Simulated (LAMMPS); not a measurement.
# How 69SiO₂–12BaO–9K₂O–9ZnO (mol %) glass is made in a simulation

89 atoms are held at 4000 K as a melt and then, over the shaded 370 ps, cooled to 300 K at 10 K/ps at fixed volume, with the pair potential of Pedone and co-workers (2006) in LAMMPS; after 10 ps more at zero pressure the cell has 2.97 g/cm³. Dots are single snapshots, and so few atoms make the temperature jump about.

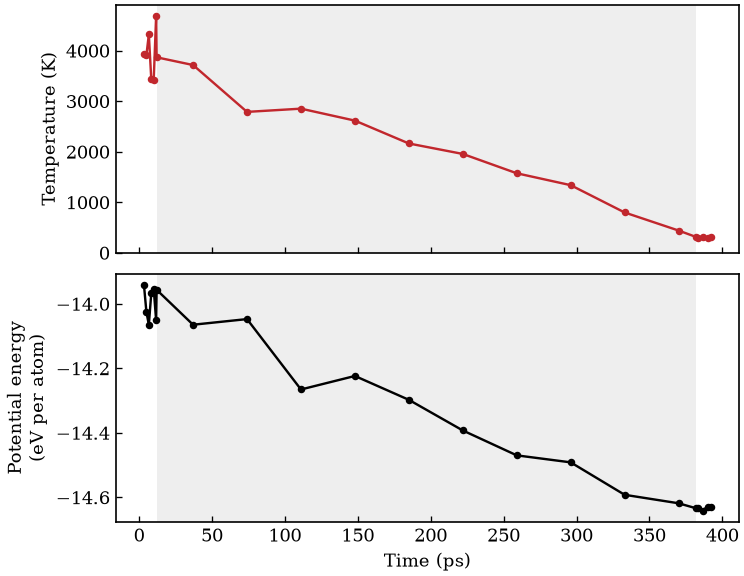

From the melt to the end the potential energy falls by 0.63 eV per atom. Atoms that swing about fixed places lose 3/2 k_B of it for each kelvin, 0.47 eV from the mean 3936 K of the melt to 299 K; the other 0.16 eV goes with the change of structure, and with the wider swings of a melt. 10 K/ps is 1 × 10¹³ K/s, many orders of magnitude faster than glass is made in practice.

The run (LAMMPS, preparing the cell, K6Ba4Zn3Si22O54, 89 atoms) took 78 s on 1 thread of Arm Neoverse V1, shared host.
